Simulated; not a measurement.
# Geometry relaxation, with input and output: Ge₁₆F (part 3 of 3)

Continued. System: Ge₁₆F (defect cell, 17 atoms in the cell). Method: DFT LDA, scalar-relativistic, plane waves, PAW, no spin polarisation; cutoff 420 eV, 2×2×2 k-mesh, Fermi–Dirac smearing of 0.15 eV. It belongs to a series of runs on one base structure; here: start relaxed.

Geometry of the input (Å; fractional positions):
```
0.0000  5.6600  5.6600
5.6600  0.0000  5.6600
5.6600  5.6600  0.0000
Ge 0.0000  0.0000  0.0000
Ge 0.1250  0.1250  0.1250
Ge 0.0000  -0.0000  0.5000
Ge 0.1250  0.1250  0.6250
Ge 0.0000  0.5000  -0.0000
Ge 0.1250  0.6250  0.1250
Ge 0.0000  0.5000  0.5000
Ge 0.1250  0.6250  0.6250
Ge 0.5000  0.0000  -0.0000
Ge 0.6250  0.1250  0.1250
Ge 0.5000  -0.0000  0.5000
Ge 0.6250  0.1250  0.6250
Ge 0.5000  0.5000  -0.0000
Ge 0.6250  0.6250  0.1250
Ge 0.5000  0.5000  0.5000
Ge 0.6250  0.6250  0.6250
F  0.0604  0.3091  0.3131
```

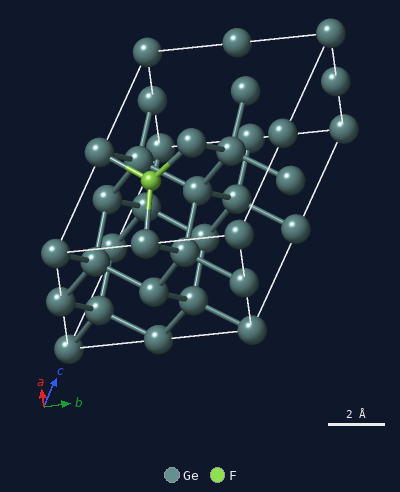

The geometry at step 7 of the log (ball-and-stick view of the cell of the calculation, seen at an oblique angle).

## Trajectory as extended XYZ, continued
```
17
Lattice="0.0000 5.6600 5.6600 5.6600 0.0000 5.6600 5.6600 5.6600 0.0000" Properties=species:S:1:pos:R:3:forces:R:3 step=2 energy=-68241.95045
Ge    0.0152   -0.0154   -0.0161    0.0218  -0.0191  -0.0168
Ge    1.3895    1.3927    1.3933   -0.1300  -0.0061  -0.0048
Ge    2.8082    2.8525   -0.0251   -0.0063   0.0077  -0.1131
Ge    4.2680    4.2701    1.3928   -0.0017   0.1035   0.0039
Ge    2.8076   -0.0246    2.8534    0.0021  -0.0891   0.0001
Ge    4.2680    1.3923    4.2691   -0.0103   0.0113   0.0794
Ge    5.6833    2.8532    2.8535    0.0648  -0.0101  -0.0092
Ge    7.0581    4.2612    4.2611   -0.0185   0.0208   0.0234
Ge    0.0018    2.8172    2.8166   -0.0122  -0.0236  -0.0246
Ge    1.4252    4.2349    4.2348    0.0389  -0.0385  -0.0380
Ge    2.8426    5.6580    2.8163    0.0225   0.0140  -0.0244
Ge    4.2313    7.0882    4.2471   -0.0240   0.0231  -0.0115
Ge    2.8427    2.8167    5.6577    0.0224  -0.0234   0.0153
Ge    4.2310    4.2475    7.0880   -0.0239  -0.0130   0.0221
Ge    5.6491    5.6708    5.6710   -0.0386   0.0391   0.0395
Ge    7.0719    7.0888    7.0883    0.0142   0.0229   0.0220
F     3.5285    2.1100    2.0895    0.0785  -0.0193   0.0368
17
Lattice="0.0000 5.6600 5.6600 5.6600 0.0000 5.6600 5.6600 5.6600 0.0000" Properties=species:S:1:pos:R:3:forces:R:3 step=3 energy=-68241.96171
Ge    0.0393   -0.0396   -0.0411    0.0278  -0.0252  -0.0231
Ge    1.3810    1.3822    1.3829   -0.0150  -0.0006  -0.0038
Ge    2.7971    2.8637   -0.0325   -0.0061   0.0028   0.0115
Ge    4.2782    4.2784    1.3825   -0.0075   0.0049   0.0015
Ge    2.7964   -0.0317    2.8646   -0.0007   0.0197  -0.0054
Ge    4.2775    1.3826    4.2762   -0.0114   0.0086  -0.0028
Ge    5.6891    2.8640    2.8642   -0.0266  -0.0073  -0.0100
Ge    7.0320    4.2866    4.2865   -0.0258   0.0280   0.0305
Ge   -0.0021    2.8053    2.8044    0.0043   0.0007   0.0012
Ge    1.4511    4.2088    4.2083   -0.0026   0.0016   0.0007
Ge    2.8539    5.6619    2.8041    0.0009  -0.0052   0.0003
Ge    4.2183    7.1008    4.2442    0.0024  -0.0018   0.0064
Ge    2.8539    2.8050    5.6613    0.0017  -0.0011  -0.0063
Ge    4.2178    4.2447    7.1004    0.0015   0.0072  -0.0002
Ge    5.6214    5.6981    5.6981   -0.0007  -0.0003  -0.0012
Ge    7.0741    7.1016    7.1007   -0.0084   0.0000   0.0006
F     3.5431    2.1014    2.0868    0.0663  -0.0322   0.0001
17
Lattice="0.0000 5.6600 5.6600 5.6600 0.0000 5.6600 5.6600 5.6600 0.0000" Properties=species:S:1:pos:R:3:forces:R:3 step=4 energy=-68241.96701
Ge    0.0519   -0.0526   -0.0547    0.0024  -0.0017  -0.0013
Ge    1.3784    1.3771    1.3771   -0.0050   0.0050   0.0007
Ge    2.7885    2.8717   -0.0323   -0.0023  -0.0023   0.0524
Ge    4.2822    4.2810    1.3771   -0.0103   0.0052   0.0022
Ge    2.7880   -0.0311    2.8718   -0.0003   0.0506  -0.0081
Ge    4.2812    1.3781    4.2785   -0.0101   0.0062   0.0076
Ge    5.6879    2.8716    2.8712   -0.0469  -0.0047  -0.0086
Ge    7.0148    4.3033    4.3029   -0.0086   0.0091   0.0099
Ge   -0.0038    2.8002    2.7991   -0.0051   0.0050   0.0057
Ge    1.4623    4.1971    4.1960   -0.0082   0.0074   0.0066
Ge    2.8584    5.6637    2.7991   -0.0029   0.0030   0.0043
Ge    4.2102    7.1088    4.2455    0.0090  -0.0082   0.0010
Ge    2.8581    2.8005    5.6627   -0.0017   0.0024   0.0011
Ge    4.2098    4.2463    7.1081    0.0077   0.0030  -0.0063
Ge    5.6055    5.7134    5.7130    0.0026  -0.0034  -0.0042
Ge    7.0721    7.1093    7.1081   -0.0048  -0.0057  -0.0050
F     3.5764    2.0757    2.0681    0.0844  -0.0708  -0.0583
17
Lattice="0.0000 5.6600 5.6600 5.6600 0.0000 5.6600 5.6600 5.6600 0.0000" Properties=species:S:1:pos:R:3:forces:R:3 step=5 energy=-68242.02187
Ge    0.0486   -0.0493   -0.0514   -0.0202   0.0201   0.0196
Ge    1.3694    1.3828    1.3820    0.0211   0.0251   0.0209
Ge    2.7806    2.8792   -0.0267    0.0151  -0.0198   0.1986
Ge    4.2759    4.2903    1.3819   -0.0282  -0.0162   0.0203
Ge    2.7799   -0.0249    2.8789    0.0155   0.1916  -0.0240
Ge    4.2751    1.3835    4.2882   -0.0258   0.0220  -0.0089
Ge    5.6812    2.8794    2.8785   -0.1827  -0.0191  -0.0230
Ge    7.0021    4.3158    4.3151   -0.0075   0.0075   0.0078
Ge   -0.0127    2.8050    2.8034   -0.0145  -0.0009   0.0004
Ge    1.4591    4.1999    4.1985   -0.0166   0.0153   0.0139
Ge    2.8531    5.6724    2.8034    0.0030   0.0123  -0.0006
Ge    4.2015    7.1172    4.2517    0.0127  -0.0113   0.0063
Ge    2.8528    2.8053    5.6714    0.0038  -0.0026   0.0103
Ge    4.2010    4.2532    7.1164    0.0120   0.0082  -0.0093
Ge    5.5927    5.7259    5.7252    0.0005  -0.0019  -0.0031
Ge    7.0645    7.1181    7.1167   -0.0099  -0.0096  -0.0083
F     3.6973    1.9604    1.9582    0.2216  -0.2207  -0.2210
17
Lattice="0.0000 5.6600 5.6600 5.6600 0.0000 5.6600 5.6600 5.6600 0.0000" Properties=species:S:1:pos:R:3:forces:R:3 step=6 energy=-68242.13134
Ge    0.0378   -0.0386   -0.0404   -0.0416   0.0408   0.0400
Ge    1.3569    1.3937    1.3920    0.0501   0.0491   0.0487
Ge    2.7792    2.8795   -0.0025    0.0445  -0.0456   0.2214
Ge    4.2646    4.3028    1.3916   -0.0490  -0.0483   0.0483
Ge    2.7790   -0.0006    2.8782    0.0446   0.2188  -0.0462
Ge    4.2645    1.3934    4.3010   -0.0478   0.0475  -0.0446
Ge    5.6571    2.8792    2.8776   -0.2149  -0.0449  -0.0454
Ge    7.0096    4.3078    4.3064   -0.0156   0.0160   0.0162
Ge   -0.0247    2.8137    2.8125   -0.0389   0.0052   0.0053
Ge    1.4496    4.2095    4.2083   -0.0055   0.0045   0.0038
Ge    2.8449    5.6841    2.8124   -0.0051   0.0384   0.0053
Ge    4.1989    7.1200    4.2644   -0.0019   0.0024   0.0140
Ge    2.8448    2.8137    5.6830   -0.0049   0.0050   0.0381
Ge    4.1986    4.2656    7.1191   -0.0020   0.0144   0.0028
Ge    5.5994    5.7193    5.7185   -0.0095   0.0084   0.0073
Ge    7.0525    7.1204    7.1192   -0.0145   0.0026   0.0030
F     3.8093    1.8504    1.8501    0.3122  -0.3147  -0.3182
17
Lattice="0.0000 5.6600 5.6600 5.6600 0.0000 5.6600 5.6600 5.6600 0.0000" Properties=species:S:1:pos:R:3:forces:R:3 step=7 energy=-68242.26460
Ge    0.0268   -0.0276   -0.0291   -0.0386   0.0376   0.0380
Ge    1.3496    1.4042    1.4021    0.0455   0.0683   0.0720
Ge    2.7799    2.8783    0.0321    0.0494  -0.0454   0.0841
Ge    4.2540    4.3104    1.4015   -0.0654  -0.0509   0.0726
Ge    2.7799    0.0339    2.8764    0.0498   0.0891  -0.0419
Ge    4.2541    1.4034    4.3096   -0.0663   0.0700  -0.0555
Ge    5.6233    2.8777    2.8758   -0.0936  -0.0463  -0.0423
Ge    7.0149    4.3025    4.3009   -0.0127   0.0133   0.0128
Ge   -0.0358    2.8195    2.8184   -0.0626   0.0347   0.0337
Ge    1.4419    4.2170    4.2156    0.0022  -0.0018  -0.0013
Ge    2.8392    5.6951    2.8183   -0.0366   0.0644   0.0348
Ge    4.1950    7.1240    4.2758   -0.0151   0.0140   0.0313
Ge    2.8391    2.8196    5.6938   -0.0372   0.0364   0.0664
Ge    4.1948    4.2771    7.1231   -0.0139   0.0288   0.0119
Ge    5.6019    5.7166    5.7156    0.0088  -0.0086  -0.0088
Ge    7.0411    7.1242    7.1231   -0.0260   0.0116   0.0107
F     3.9223    1.7382    1.7385    0.3134  -0.3163  -0.3194
17
Lattice="0.0000 5.6600 5.6600 5.6600 0.0000 5.6600 5.6600 5.6600 0.0000" Properties=species:S:1:pos:R:3:forces:R:3 step=8 energy=-68242.37519
Ge    0.0090   -0.0100   -0.0115   -0.0272   0.0285   0.0309
Ge    1.3484    1.4215    1.4197    0.0287   0.0452   0.0462
Ge    2.7858    2.8727    0.0527    0.0052  -0.0036   0.0003
Ge    4.2368    4.3115    1.4192   -0.0443  -0.0329   0.0464
Ge    2.7861    0.0548    2.8709    0.0050   0.0022  -0.0015
Ge    4.2370    1.4209    4.3108   -0.0447   0.0459  -0.0367
Ge    5.6022    2.8716    2.8700   -0.0038  -0.0032  -0.0013
Ge    7.0198    4.2976    4.2957    0.0157  -0.0150  -0.0150
Ge   -0.0507    2.8310    2.8298   -0.0249   0.0338   0.0332
Ge    1.4312    4.2277    4.2264   -0.0367   0.0367   0.0370
Ge    2.8277    5.7098    2.8297   -0.0357   0.0268   0.0347
Ge    4.1944    7.1246    4.2863   -0.0090   0.0085   0.0217
Ge    2.8277    2.8309    5.7086   -0.0368   0.0364   0.0287
Ge    4.1941    4.2876    7.1236   -0.0076   0.0199   0.0067
Ge    5.6071    5.7115    5.7104    0.0169  -0.0166  -0.0168
Ge    7.0308    7.1248    7.1236   -0.0178   0.0058   0.0054
F     4.0346    1.6256    1.6256    0.2175  -0.2189  -0.2205
17
Lattice="0.0000 5.6600 5.6600 5.6600 0.0000 5.6600 5.6600 5.6600 0.0000" Properties=species:S:1:pos:R:3:forces:R:3 step=9 energy=-68242.44043
Ge   -0.0339    0.0329    0.0316   -0.0061   0.0067   0.0075
Ge    1.3607    1.4455    1.4438    0.0361   0.0172   0.0179
Ge    2.7911    2.8674    0.0486    0.0004   0.0004  -0.0044
Ge    4.2129    4.2989    1.4434   -0.0168  -0.0383   0.0181
Ge    2.7918    0.0508    2.8653    0.0000  -0.0040   0.0016
Ge    4.2131    1.4449    4.2981   -0.0171   0.0179  -0.0400
Ge    5.6063    2.8655    2.8641    0.0038   0.0014   0.0022
Ge    7.0275    4.2897    4.2876    0.0118  -0.0116  -0.0117
Ge   -0.0519    2.8507    2.8496   -0.0129   0.0171   0.0168
Ge    1.3905    4.2682    4.2669   -0.0076   0.0078   0.0080
Ge    2.8080    5.7109    2.8497   -0.0178   0.0135   0.0172
Ge    4.1999    7.1190    4.2824   -0.0003   0.0000   0.0319
Ge    2.8080    2.8509    5.7097   -0.0181   0.0178   0.0142
Ge    4.2000    4.2835    7.1177    0.0000   0.0313  -0.0005
Ge    5.6123    5.7063    5.7051    0.0064  -0.0065  -0.0066
Ge    7.0355    7.1186    7.1175   -0.0306  -0.0005  -0.0007
F     4.1504    1.5103    1.5103    0.0688  -0.0701  -0.0712
17
Lattice="0.0000 5.6600 5.6600 5.6600 0.0000 5.6600 5.6600 5.6600 0.0000" Properties=species:S:1:pos:R:3:forces:R:3 step=10 energy=-68242.44043
Ge   -0.0339    0.0329    0.0316   -0.0063   0.0068   0.0077
Ge    1.3607    1.4455    1.4438    0.0360   0.0172   0.0179
Ge    2.7911    2.8674    0.0486    0.0003   0.0005  -0.0046
Ge    4.2129    4.2989    1.4434   -0.0168  -0.0382   0.0181
Ge    2.7918    0.0508    2.8653   -0.0001  -0.0042   0.0016
Ge    4.2131    1.4449    4.2981   -0.0171   0.0179  -0.0399
Ge    5.6063    2.8655    2.8641    0.0039   0.0015   0.0023
Ge    7.0275    4.2897    4.2876    0.0119  -0.0117  -0.0118
Ge   -0.0519    2.8507    2.8496   -0.0131   0.0171   0.0168
Ge    1.3905    4.2682    4.2669   -0.0077   0.0078   0.0080
Ge    2.8080    5.7109    2.8497   -0.0178   0.0137   0.0171
Ge    4.1999    7.1190    4.2824   -0.0003   0.0001   0.0317
Ge    2.8080    2.8509    5.7097   -0.0181   0.0177   0.0143
Ge    4.2000    4.2835    7.1177   -0.0001   0.0311  -0.0004
Ge    5.6123    5.7063    5.7051    0.0065  -0.0066  -0.0067
Ge    7.0355    7.1186    7.1175   -0.0304  -0.0004  -0.0007
F     4.1504    1.5103    1.5103    0.0690  -0.0703  -0.0714
17
Lattice="0.0000 5.6600 5.6600 5.6600 0.0000 5.6600 5.6600 5.6600 0.0000" Properties=species:S:1:pos:R:3:forces:R:3 step=11 energy=-68242.44791
Ge   -0.0557    0.0548    0.0538    0.0111  -0.0103  -0.0095
Ge    1.3691    1.4585    1.4570   -0.0207  -0.0043  -0.0049
Ge    2.7946    2.8642    0.0474   -0.0056   0.0058  -0.0187
Ge    4.2002    4.2904    1.4565    0.0036   0.0186  -0.0049
Ge    2.7954    0.0495    2.8621   -0.0069  -0.0196   0.0072
Ge    4.2006    1.4577    4.2897    0.0036  -0.0043   0.0167
Ge    5.6078    2.8620    2.8607    0.0211   0.0088   0.0089
Ge    7.0375    4.2798    4.2776    0.0036  -0.0041  -0.0045
Ge   -0.0551    2.8614    2.8602    0.0045   0.0095   0.0099
Ge    1.3710    4.2878    4.2867   -0.0015   0.0012   0.0010
Ge    2.7975    5.7139    2.8602   -0.0096  -0.0043   0.0104
Ge    4.2047    7.1141    4.2859   -0.0035   0.0036  -0.0195
Ge    2.7975    2.8613    5.7128   -0.0100   0.0105  -0.0041
Ge    4.2049    4.2869    7.1127   -0.0030  -0.0190   0.0033
Ge    5.6212    5.6973    5.6959   -0.0063   0.0063   0.0062
Ge    7.0322    7.1136    7.1124    0.0183   0.0027   0.0028
F     4.1988    1.4609    1.4599    0.0013  -0.0011  -0.0005
```

## Summary

| quantity | value |
| --- | --- |
| outcome | converged |
| electrons treated | 231 |
| free energy | −68242.4479 eV |
| Fermi energy | 8.040 eV |
| final volume | 362.64 Å³ |
| largest force (length of the vector) at the end | 0.025 eV/Å |
| hardware | 2 threads of Intel Xeon @ 2.50GHz (Skylake/Cascade Lake), 16 GiB of memory available, shared host |
| wall time | 91 s (CPU time 3 min) |
| peak memory | 0.96 GiB |

The input asks for low accuracy. The cell holds an odd number of electrons but the run has no spin polarisation.
